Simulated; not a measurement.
# Cs3Al2: further runs on a relaxed guess

Aim: for this structure of Cs3Al2, compute bands, density of states and charges.

Method: DFT PBE, scalar-relativistic, plane waves, PAW.

2 further runs of the same task are left out: 1 that didn't finish, 1 set aside as unsound or not needed.

### Step 1. The system as given

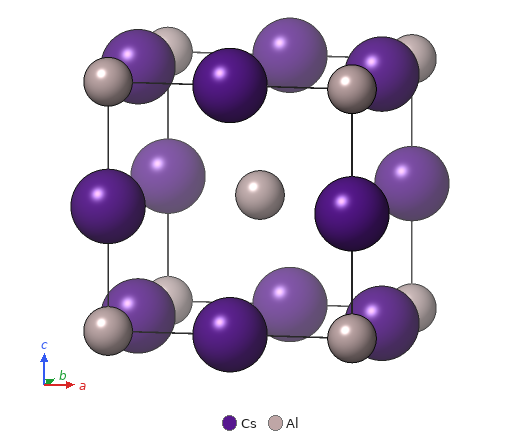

The starting structure, seen slightly off an axis (caesium purple, aluminium light grey). Atoms on the faces are drawn again on the opposite ones.

As a file:

```
CELL_PARAMETERS angstrom
7.21252 0.00000 0.00000
0.00000 7.21252 0.00000
0.00000 0.00000 7.21252
ATOMIC_POSITIONS crystal
Cs 0.50000 0.00000 0.00000
Cs 0.00000 0.50000 0.00000
Cs 0.00000 0.00000 0.50000
Al 0.00000 0.00000 0.00000
Al 0.50000 0.50000 0.50000
```

The cell was relaxed beforehand at this level, from a generated guess; it is a trial structure. At a tolerance of 0.05 Å it has space group Pm-3m (No. 221); it has 75.04 Å³/atom, an uncorrected energy of +0.74 eV/atom over the elements.

### Step 2. Electronic structure at the relaxed geometry

The input, input.yaml:

```yaml
crystal:
  lattice:
    - [7.212520576, 0.0, 0.0]
    - [0.0, 7.212520576, 0.0]
    - [0.0, 0.0, 7.212520576]
  atoms:
    - { symbol: Cs, position: [0.5, 0.0, 0.0] }
    - { symbol: Cs, position: [0.0, 0.5, 0.0] }
    - { symbol: Cs, position: [0.0, 0.0, 0.5] }
    - { symbol: Al, position: [0.0, 0.0, 0.0] }
    - { symbol: Al, position: [0.5, 0.5, 0.5] }
basis:
  ecutwfc: 420
kpoints:
  mp_grid: { grid: [6, 6, 6] }
  band_path:
    path:
      - [[0.0, 0.0, 0.0], [0.0, 0.5, 0.0], [0.5, 0.5, 0.0], [0.0, 0.0, 0.0], [0.5, 0.5, 0.5], [0.0, 0.5, 0.0]]
      - [[0.5, 0.5, 0.5], [0.5, 0.5, 0.0]]
    npoints: 14
hamiltonian:
  xc: pbe
scf:
  occupations: { method: gaussian, width: 0.1 }
  n_extra_bands: 12
output:
  forces: true
  stress: true
  eigenvalues: true
  populations: true
  dos: { projected: true, de: 0.02, nscf_kmesh: { grid: [8, 8, 8] } }
  bader: true
  write_density: true
  write_potential: true
  elf: true
  volumetric_format: npy
```

Run with:

```bash
$ dft run input.yaml --threads 1 --pin off --max-ram 2048MiB --backend cpu --events-out ev --progress --plain --runs-dir out
```

Standard output:

```text
Warning: RAYON_NUM_THREADS=1 ignored (pool sized by the plan → 1); use --threads N
scf.n_extra_bands = 12 over 17 filled bands (N_el = 33.0): the run solves 29 bands
Engine: dft, aarch64-unknown-linux-gnu
Pseudopotentials: kind: paw
Pseudopotential: Cs, paw, valence charge 9, recommended cutoff 420 eV (normal), Cs.paw
Pseudopotential: Al, paw, valence charge 3, recommended cutoff 420 eV (normal), Al.paw
Functional definition: PBE
  parameter kappa = 0.804
  parameter beta = 0.06672455060314922
  exchange = pbe_x(kappa = kappa, mu = beta*pi^2/3)
  correlation = pbe_c(beta = beta)
Crystal: 5 atoms, lattice volume = 375.199 Å³
Basis set: ecut = 420 eV, 7249 PW (Γ), exchange–correlation on 100×100×100 points (8 copies of the dense FFT grid, shifted against one another)
Bands: 29, of which v1, the nominal top of the filled ones, is band 17 counted from 1 (16 counted from 0)
Symmetry: 48 space group operations
Space group: Pm-3m (ITA 221), of the structure as read, at distance tolerance 7.2e-5 Å
k-points: 20 of 216
Non-local potential: Cs, projectors of the file, l = 0: 3, l = 1: 2, l = 2: 2, l = 3: 2
Non-local potential: Al, projectors of the file, l = 0: 2, l = 1: 2, l = 2: 1
PAW form: soft (Blöchl's): semilocal exchange-correlation on the pseudo side does not see the compensation charge
PAW one-centre angular grid: Cs, 194 points (default); XC on 64 Gauss nodes
PAW one-centre angular grid: Al, 110 points (default); XC on 64 Gauss nodes
Initial density: superposition of atomic densities (neutral atoms: chi_scale 0, normalization atom), corrected by the library's trained network
Initial wavefunctions: pseudopotential atomic-orbital guess
Functional: x = pbe(κ = 0.804, μ = 0.2195149727645171), c = pbe(β = 0.06672455060314922)
SCF iter   1: F=—  HF=-18102.664084 eV  |F-HF|=—  |Δ(HF+E_count)|=         —  Δρ=7.96e-2  dr2=7.80e1  ethr=1.77e-3  ⟨swp⟩=9.3  Hψ=3802  notcnv=0  defer=18
preconditioner: auto → LDOS  [insulator: Δε(μ)=0.119 eV  Ē_g=8.935 eV  σ=0.100 eV  W_gap=0.59  n_scr=32 (ndim 8)  ℏωp=10.0 eV  f_vac=0.144  D(μ)=4.59/eV (n_scr^D=18)  ε∞_Penn≈2.2  β→1.0]
SCF iter   2: F=—  HF=-18103.431258 eV  |F-HF|=—  |Δ(HF+E_count)|=   7.67e-1  Δρ=5.93e-2  dr2=9.11e1  ethr=1.77e-3  ⟨swp⟩=5.8  Hψ=1738  notcnv=0  defer=99
SCF iter   3: F=—  HF=-18087.280807 eV  |F-HF|=—  |Δ(HF+E_count)|=    1.62e1  Δρ=3.04e-2  dr2=1.69e1  ethr=1.77e-3  ⟨swp⟩=5.1  Hψ=1564  notcnv=0  defer=114
SCF iter   4: F=—  HF=-18087.350878 eV  |F-HF|=—  |Δ(HF+E_count)|=   7.01e-2  Δρ=2.69e-2  dr2=2.44e1  ethr=1.77e-3  ⟨swp⟩=5.3  Hψ=1726  notcnv=0  defer=81
SCF iter   5: F=—  HF=-18086.098987 eV  |F-HF|=—  |Δ(HF+E_count)|=    1.25e0  Δρ=2.14e-2  dr2=1.62e1  ethr=1.77e-3  ⟨swp⟩=4.5  Hψ=1463  notcnv=0  defer=90
SCF iter   6: F=—  HF=-18084.025085 eV  |F-HF|=—  |Δ(HF+E_count)|=    2.07e0  Δρ=1.21e-2  dr2=4.88e0  ethr=1.77e-3  ⟨swp⟩=3.2  Hψ=1110  notcnv=0  defer=90
SCF iter   7: F=—  HF=-18084.006746 eV  |F-HF|=—  |Δ(HF+E_count)|=   1.83e-2  Δρ=1.21e-2  dr2=5.78e0  ethr=1.77e-3  ⟨swp⟩=3.9  Hψ=1211  notcnv=0  defer=76
SCF iter   8: F=—  HF=-18083.605754 eV  |F-HF|=—  |Δ(HF+E_count)|=   4.01e-1  Δρ=1.43e-3  dr2=6.65e-2  ethr=1.77e-3  ⟨swp⟩=3.0  Hψ=816  notcnv=0  defer=72
SCF iter   9: F=—  HF=-18083.602252 eV  |F-HF|=—  |Δ(HF+E_count)|=   3.50e-3  Δρ=8.08e-4  dr2=2.07e-2  ethr=2.02e-4  ⟨swp⟩=1.2  Hψ=644  notcnv=0  defer=72
SCF iter  10: F=—  HF=-18083.601775 eV  |F-HF|=—  |Δ(HF+E_count)|=   4.77e-4  Δρ=5.67e-4  dr2=9.17e-3  ethr=6.27e-5  ⟨swp⟩=1.0  Hψ=508  notcnv=0  defer=72
SCF iter  11: F=—  HF=-18083.601181 eV  |F-HF|=—  |Δ(HF+E_count)|=   5.94e-4  Δρ=2.46e-4  dr2=1.48e-3  ethr=2.78e-5  ⟨swp⟩=1.0  Hψ=508  notcnv=0  defer=72
SCF iter  12: F=—  HF=-18083.601039 eV  |F-HF|=—  |Δ(HF+E_count)|=   1.42e-4  Δρ=1.02e-4  dr2=3.44e-4  ethr=4.50e-6  ⟨swp⟩=1.1  Hψ=513  notcnv=0  defer=72
SCF iter  13: F=—  HF=-18083.601016 eV  |F-HF|=—  |Δ(HF+E_count)|=   2.30e-5  Δρ=5.49e-5  dr2=1.14e-4  ethr=1.04e-6  ⟨swp⟩=1.8  Hψ=536  notcnv=0  defer=72
SCF iter  14: F=—  HF=-18083.601009 eV  |F-HF|=—  |Δ(HF+E_count)|=   6.87e-6  Δρ=1.99e-5  dr2=1.48e-5  ethr=3.46e-7  ⟨swp⟩=1.0  Hψ=508  notcnv=0  defer=72
SCF iter  15: F=—  HF=-18083.600984 eV  |F-HF|=—  |Δ(HF+E_count)|=   2.51e-5  Δρ=5.48e-6  dr2=8.48e-7  ethr=4.49e-8  ⟨swp⟩=1.1  Hψ=547  notcnv=0  defer=72
SCF iter  16: F=-18083.600983 eV  HF=-18083.600983 eV  |F-HF|=3.64e-9  |Δ(HF+E_count)|=   1.24e-7  Δρ=6.82e-7  dr2=8.10e-9  ethr=3.03e-10  ⟨swp⟩=18.9  Hψ=5408  notcnv=0
SCF 1 converged in 16 iterations: F = -18083.600983 eV  dr2 = 8.10e-9
NSCF: frozen V_eff on 86 k-points
NSCF: frozen V_eff on 35 k-points
SCF converged after 16 iterations
Free energy (F): -18083.600983 eV
Harris-Foulkes:  -18083.600983 eV  (|F-HF|=3.64e-9)
Internal energy: -18083.555162 eV  (E = F + TS)
E sigma→0 (E₀):  -18083.578073 eV
Entropy (-TS):   -0.045822 eV (-9.164 meV/atom)
Fermi energy:    2.235075 eV
--- Per-component energies (eV) ---
  E_band       = -262.899266
  E_kinetic    = 459.411745
  E_local      = -1224.761664  (includes V_loc(G=0)·N_el)
  E_nonlocal   = 113.923528
  E_hartree    = 441.152893
  E_xc         = -592.773942
  E_vxc        = -424.324255  (∫ρ·V_xc dr)
  E_paw        = -16134.544296  (= ΣΔE_a)
  E_vpaw       = -69.455507  (= ΣTr[D̂ρ^β])
  E_aug_tail   = -0.000008  (compensation charges beyond the density's cutoff)
  E_ewald      = -1145.963418
  E_smearing   = -0.045822  (= −TS)
  E_closure    = 0.000000  (closes the sum)
  Σ components = -18083.600983   (vs F -18083.600983, Δ=0.00e0)
--- Forces (eV/Å), atoms counted from 1 ---
  atom   1  Cs     0.00000000    -0.00000000    -0.00000000
  atom   2  Cs     0.00000000     0.00000000    -0.00000000
  atom   3  Cs     0.00000000    -0.00000000     0.00000000
  atom   4  Al    -0.00000000     0.00000000     0.00000000
  atom   5  Al     0.00000000     0.00000000     0.00000000
  max |Σ_I F_I| component: 1.86e-29 eV/Å
--- Stress (GPa, compression-positive) ---
        0.003717       0.000000       0.000000
        0.000000       0.003717      -0.000000
        0.000000      -0.000000       0.003717
  P = ⅓ Tr σ = 0.0037 GPa (0.037 kbar)
--- Band table (eV; the first three rows and the last of 20) ---
  k-point 0: bands = ["-20.8374", "-20.8198", "-20.8198", "-7.7972", "-7.7972", "-7.7972", "-7.6566", "-7.6566", "-7.6566", "-7.5959", "-7.5959", "-7.5959", "-2.5743", "-2.2038", "2.4513", "2.4513", "2.4513", "2.9637", "3.2285", "3.2285", "3.2285", "3.5153", "3.5153", "3.8129", "3.8129", "3.8129", "5.8451", "5.8451", "5.8451"]
  k-point 1: bands = ["-20.8364", "-20.8208", "-20.8198", "-7.7899", "-7.7899", "-7.7889", "-7.6590", "-7.6590", "-7.6574", "-7.6143", "-7.6011", "-7.6011", "-2.5008", "-2.1925", "2.1546", "2.4419", "2.4419", "2.6135", "3.0507", "3.0507", "3.4568", "3.6314", "3.8523", "3.8588", "4.1046", "4.1046", "5.6530", "5.9194", "5.9194"]
  k-point 2: bands = ["-20.8337", "-20.8235", "-20.8198", "-7.7726", "-7.7726", "-7.7640", "-7.6670", "-7.6670", "-7.6591", "-7.6590", "-7.6112", "-7.6112", "-2.3361", "-2.1759", "1.8212", "2.0572", "2.4246", "2.4246", "2.8484", "2.8484", "3.7436", "3.9413", "3.9702", "4.5263", "4.5990", "4.5990", "5.3142", "5.7498", "5.8619"]
  k-point 19: bands = ["-20.8255", "-20.8255", "-20.8255", "-7.9848", "-7.7541", "-7.7541", "-7.7541", "-7.5968", "-7.5968", "-7.5968", "-7.5965", "-7.5965", "-2.1783", "-1.5689", "1.4802", "1.4802", "1.4802", "2.2365", "2.2365", "2.2365", "4.4849", "4.4849", "4.4849", "4.5906", "5.3434", "5.3434", "5.3434", "5.9885", "5.9885"]
--- Löwdin populations: 5 sites ---
  site symbol       q [e]
     0     Cs      8.4346
     1     Cs      8.4346
     2     Cs      8.4346
     3     Al      4.0243
     4     Al      3.4771
  spilling = 0.005899 (of n_electrons = 33.000000)
--- Bader charges: 5 sites ---
  site symbol  charge [e]  shift [e]
     0     Cs      0.5157     0.0000
     1     Cs      0.5157     0.0000
     2     Cs      0.5157     0.0000
     3     Al     -0.8295     0.0000
     4     Al     -0.7177     0.0000
  estimated error of the sums over rays = 3.1e-4 e
```

It took 86 s on 1 thread of Arm Neoverse V2, shared host; peak memory 0.77 GiB.

Per atom:

| atom | Löwdin electrons | Bader charge (e) | Bader volume (Å³) |
| --- | --- | --- | --- |
| Cs1 | 8.43 | +0.52 | 62.0 |
| Cs2 | 8.43 | +0.52 | 62.0 |
| Cs3 | 8.43 | +0.52 | 62.0 |
| Al4 | 4.02 | -0.83 | 65.2 |
| Al5 | 3.48 | -0.72 | 115.0 |

The Löwdin counts miss 0.19 of the 33 electrons, which the atomic orbitals do not span, so they are no charges.

bands.tsv at the labelled points (eV, zero at the Fermi level; the bands nearest the Fermi level):

```
point  band 13  band 14  band 15  band 16  band 17  band 18  band 19  band 20
    Γ    -4.81    -4.44     0.22     0.22     0.22     0.73     0.99     0.99
    X    -4.46    -4.43    -0.51    -0.45     0.18     0.18     0.54     0.54
    M    -4.41    -4.13    -0.83    -0.83     0.13     0.13     0.14     0.35
    Γ    -4.81    -4.44     0.22     0.22     0.22     0.73     0.99     0.99
    R    -4.41    -3.80    -0.76    -0.76    -0.76     0.00     0.00     0.00
    X    -4.46    -4.43    -0.51    -0.45     0.18     0.18     0.54     0.54
    R    -4.41    -3.80    -0.76    -0.76    -0.76     0.00     0.00     0.00
    M    -4.41    -4.13    -0.83    -0.83     0.13     0.13     0.14     0.35
```

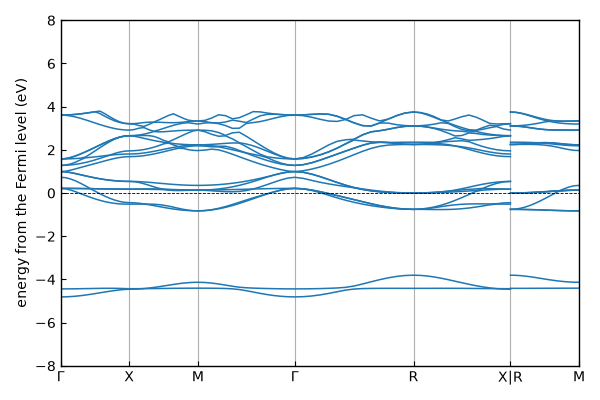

Bands along the path. Deeper bands lie below the window drawn.

Counts of states by energy window (eV from the Fermi level), total and by projection:

```csv
from,to,total,Cs 6s,Al 3s,Al 3p
-8,-7,0.00,0.00,0.00,0.00
-7,-6,0.00,0.00,0.00,0.00
-6,-5,0.00,0.00,0.00,0.00
-5,-4,3.89,0.35,3.41,0.01
-4,-3,0.11,0.01,0.10,0.00
-3,-2,0.00,0.00,0.00,0.00
-2,-1,0.00,0.00,0.00,0.00
-1,0,4.90,1.08,0.11,3.43
0,1,7.10,0.17,0.02,6.29
1,2,3.34,1.00,0.11,0.30
```

The solved bands begin to run out at 3.2 eV, so nothing above is shown.

Below -8 eV lie 24 or so more states.

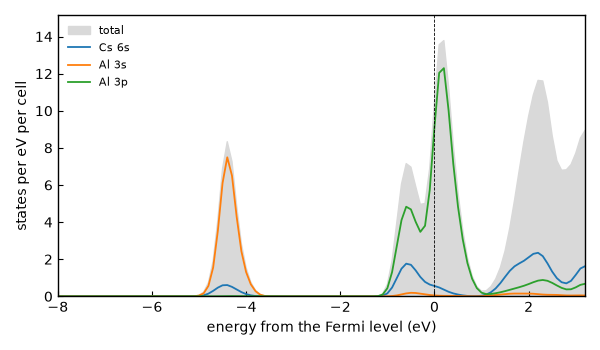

Total and projected density of states, smoothed over about 0.40 eV.

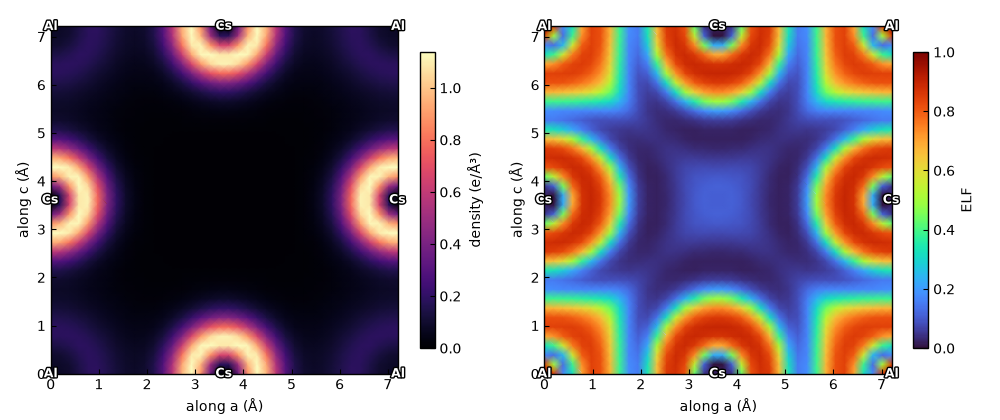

Density (left) and ELF (right) in a lattice plane of the grid's cell (edges 7.21 and 7.21 Å, at 0.000 of the third edge), which holds Cs and Al. Only atoms in the plane are labelled. Both are smooth fields of the valence electrons: close to the nuclei they are not physical.

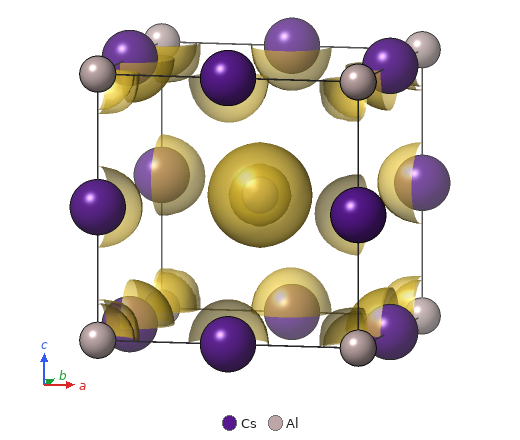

Surface of ELF = 0.84, drawn in one cell.

The highest ELF values outside the cores: 0.92 in the shell around Al, 1.1 Å from Al; 0.90 beside Al, off the lines to its neighbours, 1.1 Å from Al.

(Part 1 of 2 ends here.)
